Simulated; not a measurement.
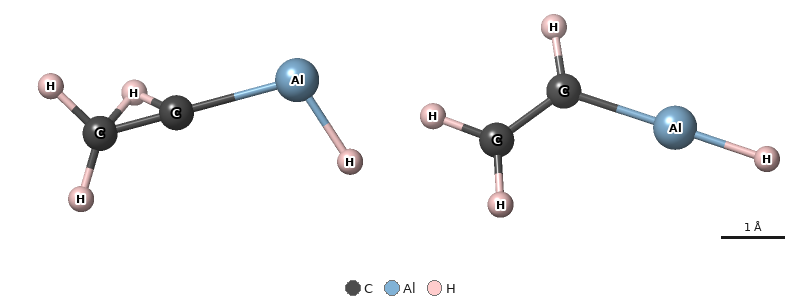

Two geometries of C₂H₄Al (charge +1), drawn at one scale. One is the start of a relaxation, the other its converged end. A ball-and-stick model, seen from a free direction.

Level of theory: RKS PBE-D4/def2-SVP. Settings: force threshold 0.03 eV/Å; at most 250 steps.

Which of the two is the end point?

Answer. The right one is the relaxed one. The energy falls by 5.309 eV in 14 geometry steps. The largest force component goes from 11 to 0.018 eV/Å. An H atom moves most after the best rigid fit: 1.10 Å. Largest moves by element: H 1.10 Å, Al 0.85 Å, C 0.49 Å. Among the contacts that change: C–H 1.060 → 2.131 Å, Al–C 2.008 → 1.902 Å, C–H 1.002 → 1.108 Å, C–C 1.270 → 1.358 Å. Bonds break: C–H (1.06 → 2.13 Å). Bond angles that change, for instance: C–Al–H 107.9° → 179.3°, C–C–H 54.1° → 119.2°, C–C–Al 180.0° → 122.6°.

The run behind this (7 atoms in its input) took 20 s of wall time on 2 threads of Intel Xeon Platinum 8259CL. The command was `dft run in.yaml --threads 2 --pin off --events-out ev --progress --plain --max-ram 4352MiB`. The host was shared, and the program was a development build.
